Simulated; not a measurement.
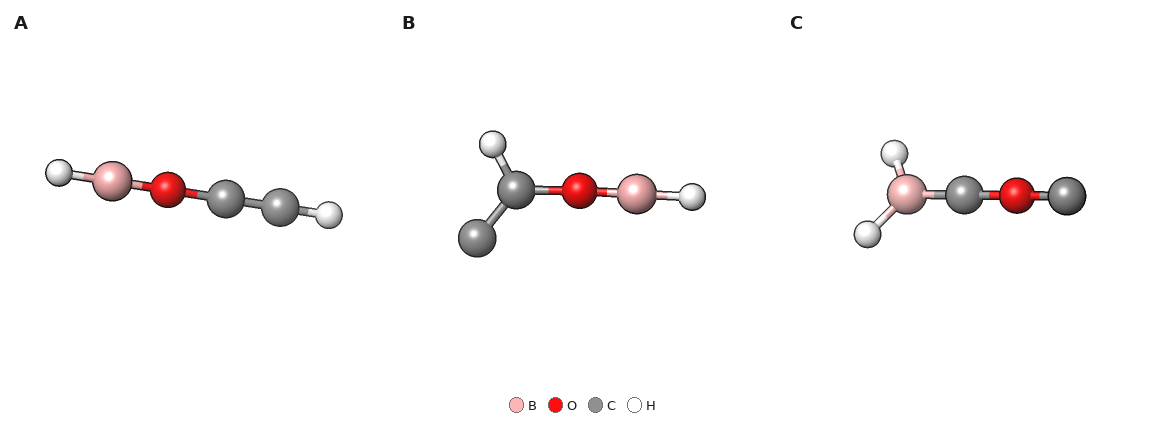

3 stationary structures of one formula. State: charge +1, singlet. Geometries: PBE-D4/def2-SVP. Electronic energies: PBE-D4/def2-SVP, without zero-point energy. No frequency run is at hand to confirm each as a minimum.

**Rank them by energy, lowest first.**

A is lowest (C∞v); B lies 226.8 kJ/mol above it (Cs), C lies 437.3 kJ/mol above it.

Run times: 3 timed runs behind this (inputs of 6 atoms) needed 7 to 9 s of wall time each, on 2 threads of Arm Neoverse V1. The hosts were shared, and the program was a development build.
